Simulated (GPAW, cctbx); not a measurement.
# Convergence of structure factors with the cutoff: SrNbO₃

SrNbO₃ (space group Pm3̄m, No. 221), with a = 4.060 Å. Three structure factors of the conventional cell, by PBE in GPAW, with cutoffs from 250 eV to 750 eV on a 5 × 5 × 5 mesh. The cell and the atoms were relaxed with PBE first.

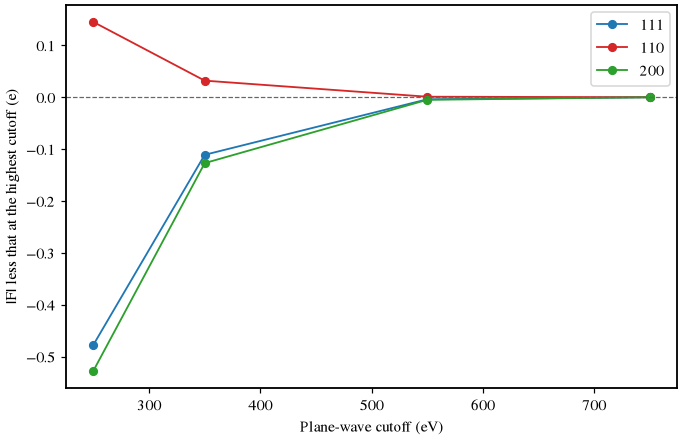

At 250 eV the worst of the three is off by 0.527 e from the last run. From 550 eV on, all three stay within 0.005 e of it. Bonding changes these structure factors by 1.05, 0.53 and 0.46 e, against which the error of the coarsest run isn't small.

Unless a measurement is named, the values are calculated.

Run times and hardware (SrNbO3), on shared hosts:

| program | run | level | atoms | k-mesh | cutoff | hardware | runs | wall time |
| --- | --- | --- | --- | --- | --- | --- | --- | --- |
| GPAW | SCF and density | PBE | 5 | 5×5×5 | 550 eV | 4 MPI ranks of AMD EPYC 9R14 (Zen 4) | 1 | 8.2 s |
| cctbx | structure factors | – | – | – | – | 1 thread of AMD EPYC 9R14 (Zen 4) | 4 | 0.23 to 0.34 s each |
| GPAW | SCF and density | PBE | 5 | 5×5×5 | 250 eV | 4 MPI ranks of AMD EPYC 9R14 (Zen 4) | 1 | 5.5 s |
| GPAW | SCF and density | PBE | 5 | 5×5×5 | 350 eV | 4 MPI ranks of AMD EPYC 9R14 (Zen 4) | 1 | 6.4 s |
| GPAW | SCF and density | PBE | 5 | 5×5×5 | 750 eV | 4 MPI ranks of AMD EPYC 9R14 (Zen 4) | 1 | 9.3 s |

Each time is that of one step. Some steps read the files of earlier runs, which need not all be listed here.
